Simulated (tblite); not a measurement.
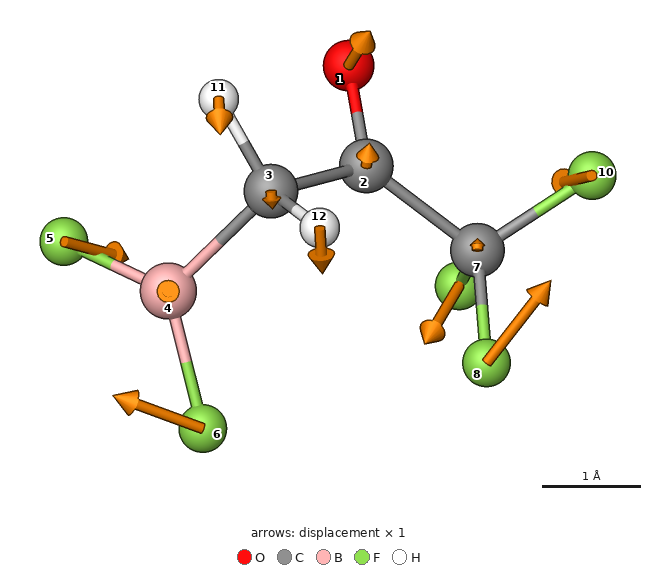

A relaxation of C3H2BF5O. The starting structure is drawn; orange arrows show the displacements, at their true length. The two geometries are superimposed by the best rigid fit.

Style: ball-and-stick. Shown at a tilt.

Method: GFN2-xTB geometry optimisation, gas phase in tblite 0.8.0. 

Question: Atoms of which element are displaced furthest, and by how much?

Answer: Fluorine: up to 1.11 Å, against 0.67 Å for oxygen.

Question: What did the optimiser do to the structure, and how much energy did it gain?

Answer: The energy falls by 130.4 kJ/mol in 133 geometry steps. The largest move after the best rigid fit is that of an F atom, 1.11 Å. By element the largest moves are F 1.11 Å, O 0.67 Å, H 0.55 Å, C 0.29 Å, B 0.29 Å. Near-neighbour distances that change, for instance: B–F 1.457 → 1.308 Å, B–F 1.438 → 1.306 Å, C–C 1.463 → 1.562 Å, C–F 1.404 → 1.326 Å. Bond angles that change, for instance: C–C–C 124.2° → 111.8°, O–C–C 116.6° → 127.5°, C–C–B 105.1° → 112.6°. Groups turn about C–C by about 70°, B–C by about 65°.

Time and hardware: the GFN2-xTB geometry optimisation behind this (12 atoms in its input) needed 0.75 s (wall time) on one thread of Arm Neoverse V1, with a peak memory of 0.18 GiB. The host was shared with other jobs, which can slow a run.
